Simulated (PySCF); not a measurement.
**B2O3 (boron oxide) at CAM-B3LYP/6-31G(d) (spherical functions)**

What is the vertical ionisation energy of B2O3 (boron oxide) at CAM-B3LYP/6-31G* (spherical functions)? Input form: a Python script.

The calculation is run with PySCF 2.14.0.

## (1) The system as given

B2O3: 5 atoms, total charge 0, spin state singlet. SMILES: `O=BOB=O`. The shape is that of a GFN2-xTB optimisation.

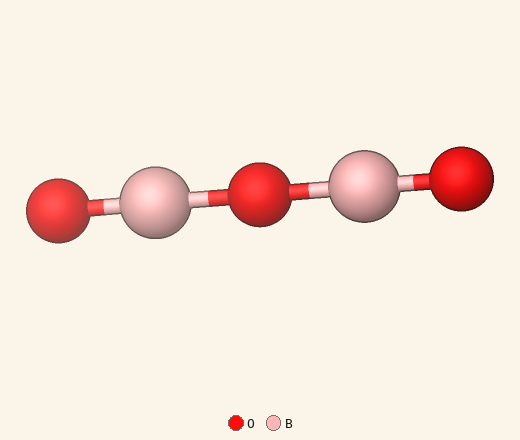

The structure, seen from a chosen angle (oxygen red, boron pink).

## (2) The energy at CAM-B3LYP/6-31G(d) (spherical functions)

Contents of calc.py:

```python
# boron oxide (B2O3)
from pyscf import gto, dft

molecule = gto.M(
    atom=[
    ('O', (-0.951530, 0.213240, -2.280750)),
    ('B', (-0.493950, 0.113000, -1.181890)),
    ('O', (-0.000100, 0.000590, 0.000160)),
    ('B', (0.493420, -0.108740, 1.182470)),
    ('O', (0.952160, -0.218090, 2.280010)),
],
    basis='6-31g*',
    max_memory=1860,
    verbose=4,
)

calc0 = dft.RKS(molecule)
calc0.xc = 'cam-b3lyp'
calc0.grids.level = 7
calc0.conv_tol = 1e-10
calc0.kernel()
if not calc0.converged:
    calc0 = calc0.newton().run(calc0.mo_coeff, calc0.mo_occ)

e_final = calc0.e_tot
print('E = %.10f Eh' % e_final)
```

Started as:

```
$ OMP_NUM_THREADS=1 python calc.py
```

The program printed:

```text
PySCF version 2.14.0

[... 75 lines left out ...]
converged SCF energy = -275.423111692646
E = -275.4231116926 Eh
```

Wall time 26 s (1 thread of Arm Neoverse V1, shared host); peak memory 0.37 GiB.

## (3) The doublet cation

Contents of calc.py:

```python
from pyscf import gto, dft

molecule = gto.M(
    atom=[
    ('O', (-0.951530, 0.213240, -2.280750)),
    ('B', (-0.493950, 0.113000, -1.181890)),
    ('O', (-0.000100, 0.000590, 0.000160)),
    ('B', (0.493420, -0.108740, 1.182470)),
    ('O', (0.952160, -0.218090, 2.280010)),
],
    spin=1,
    max_memory=1860,
    charge=1,
    basis='6-31g*',
    verbose=3,
)

mf = dft.UKS(molecule, xc='cam-b3lyp')
mf.conv_tol = 1e-10
mf.grids.level = 7
mf.kernel()
if not mf.converged:
    mf = mf.newton().run(mf.mo_coeff, mf.mo_occ)

e_final = mf.e_tot
print('E(%s) = %.9f' % ('CAM-B3LYP', e_final))
```

Started as:

```
$ OMP_NUM_THREADS=1 python calc.py
```

The program printed:

```text
converged SCF energy = -274.961814045272  <S^2> = 0.78579651  2S+1 = 2.0354818
E(CAM-B3LYP) = -274.961814045
```

Wall time 50 s (1 thread of Arm Neoverse V1, shared host); peak memory 0.39 GiB.

## (4) Summary of results

Level: CAM-B3LYP/6-31G* (spherical functions).

| quantity | value |
| --- | --- |
| singlet B2O3: total energy | -275.42311 Eh |
| singlet B2O3: dipole moment | 0.03 D |
| singlet B2O3: HOMO energy | -11.21 eV |
| singlet B2O3: LUMO energy | 1.35 eV |
| singlet B2O3: HOMO–LUMO gap | 12.57 eV |
| doublet cation: total energy | -274.96181 Eh |
| doublet cation: HOMO energy (highest over α and β) | -17.32 eV |
| doublet cation: LUMO energy (lowest over α and β) | -13.89 eV |
| doublet cation: ⟨S²⟩ | 0.786 |
| vertical ionisation energy (to the doublet cation) | 12.553 eV |

What this shows: Removing an electron at fixed nuclei costs 12.55 eV (1211 kJ/mol). −ε(HOMO) before ionisation, 11.21 eV, is 1.34 eV below this ionisation energy. Mulliken charges (singlet B2O3) run from -0.30 on O5 to +0.40 on B2.
